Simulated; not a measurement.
**CH$_{5}$NSi···HF: density, localisation and related maps**

The calculation's input:

```
crystal:
  periodic: [false, false, false]
  atoms:
    - { symbol: Si, position_ang: [0.245433, 0.148188, -0.941105] }
    - { symbol: F, position_ang: [1.30336, -0.330482, 1.598526] }
    - { symbol: H, position_ang: [1.980867, 0.036097, 1.067002] }
    - { symbol: "N", position_ang: [-0.976213, 1.380844, -0.735151] }
    - { symbol: H, position_ang: [-1.970395, 1.218468, -0.524877] }
    - { symbol: H, position_ang: [-0.761023, 2.381963, -0.760855] }
    - { symbol: C, position_ang: [-0.901076, -1.39502, -0.754735] }
    - { symbol: H, position_ang: [-1.335226, -1.428147, 0.269363] }
    - { symbol: H, position_ang: [-1.741715, -1.362999, -1.482647] }
    - { symbol: H, position_ang: [-0.343711, -2.339412, -0.916221] }
basis:
  gaussian: { orbitals: cc-pVDZ }
hamiltonian:
  xc: pbe
  dispersion: d4
relax:
  f_tol: 0.03
  max_steps: 50
output:
  orbitals: {}
```

Command:

```sh
dft run input.yaml --threads 2 --pin off --max-ram 3072MiB --backend cpu --events-out ev --progress --plain --runs-dir out
```

The fields are those of the run's last geometry, not of the input's.

Computed with RKS PBE-D4/cc-pVDZ.

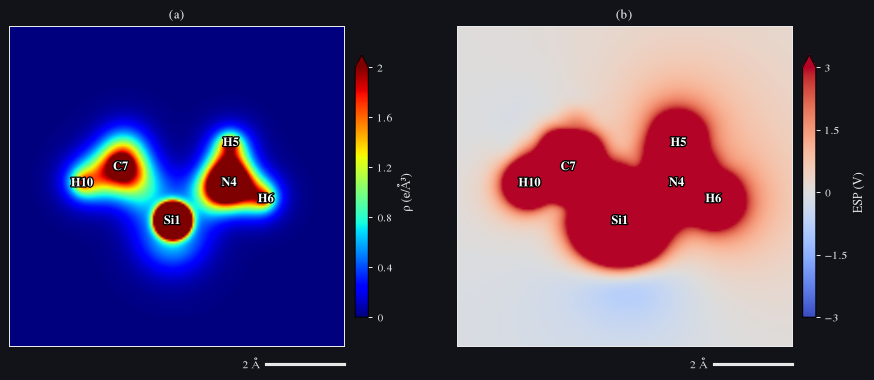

Figure 1. (a) electron density; (b) molecular electrostatic potential on the plane of atoms N4, Si1 and C7.

Describe what can be read from this map.

Answer.
- The section cuts through Si, N, H and C sites.
- Si–N (1.74 Å): ρ is about 0.97 e/Å³ halfway.
- C–Si (1.92 Å): the density is about 0.86 e/Å³ at the midpoint.
- N–H (1.02 Å): ρ at the midpoint is about 2.7 e/Å³.
- C–H (1.11 Å): ρ is about 1.8 e/Å³ halfway.
- Outside the dense part of the complex the potential is most negative (−0.8 V) near Si1.

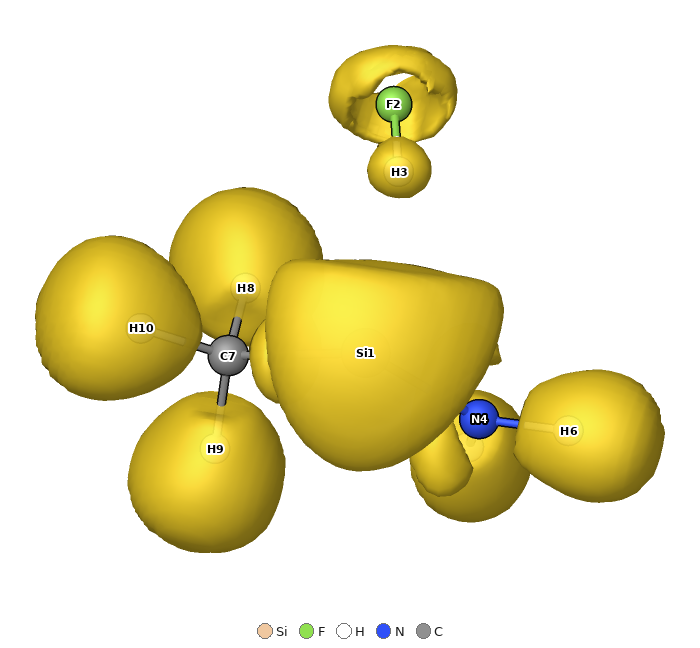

Figure 2. Isosurface of the ELF at 0.85 (yellow), seen at a tilt. Only the valence region is drawn (cores and ρ < 0.01 e/Å³ removed).

Identify the bonds, lone pairs and shells in this picture.

Answer. The ELF exceeds this value in one region between bonded C–Si atoms (shared pairs), one region between bonded N–Si atoms (shared pairs), six regions around hydrogen nuclei, one lobe on Si, pointing away from the bonds (lone pairs) and one region wrapped around F (its lone pairs, merged into a ring or cap).


Si1···H3 (2.13 Å): the ELF climbs to about 0.95 towards the hydrogen, whose own shell it is. Si–N (1.74 Å): the ELF peaks at about 0.90 between the atoms; a shared but strongly polarised pair.

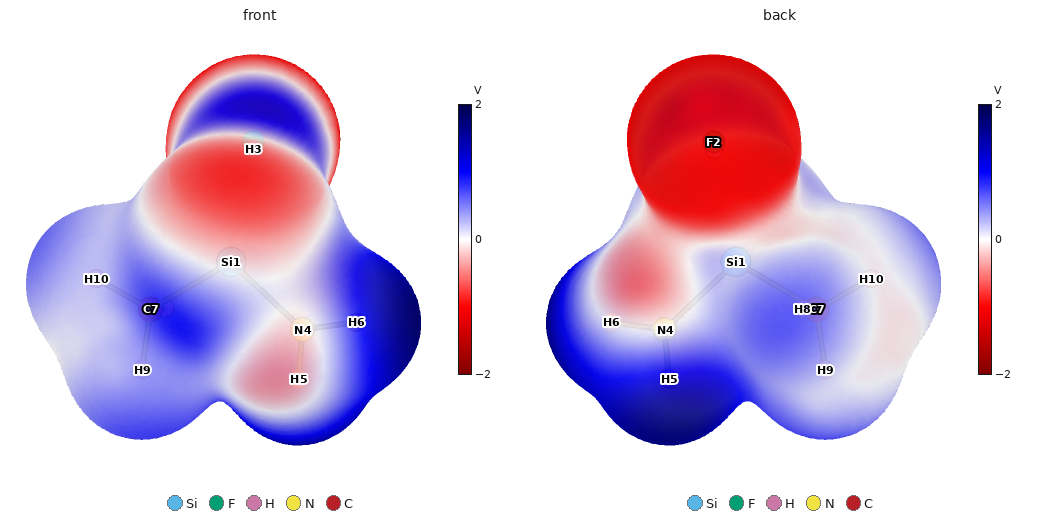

Figure 3. The electrostatic potential painted on the density surface at 0.002 e/bohr³, seen from the front and from behind; red is negative and blue positive.

Which sites attract a positive test charge, and which a negative one?

Answer. A positive charge is drawn to the negative regions and a negative charge to the positive ones. The most negative region (about −1.2 V) lies over F2, the most positive (about +1.8 V) over H5 and H6.

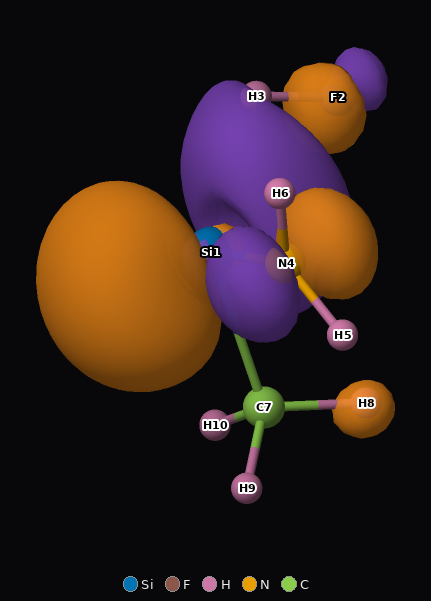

Figure 4. One frontier orbital at ±0.15 Å⁻³ᐟ² (orange and purple are the two phases), seen at an oblique angle.

Which orbital is it: HOMO or LUMO?

Answer. The LUMO, at −1.97 eV. By Hirshfeld shares it lies mainly on Si1 (about 60 %), N4 (about 15 %) and F2 (about 10 %).

Cost: the PBE-D4/cc-pVDZ relaxation behind this (10 atoms in its input) needed 6.1 s (wall time) on 2 threads of AMD EPYC 9R45 (Zen 5), with a peak memory of 0.17 GiB. The host was shared with other jobs. The program was a development build.
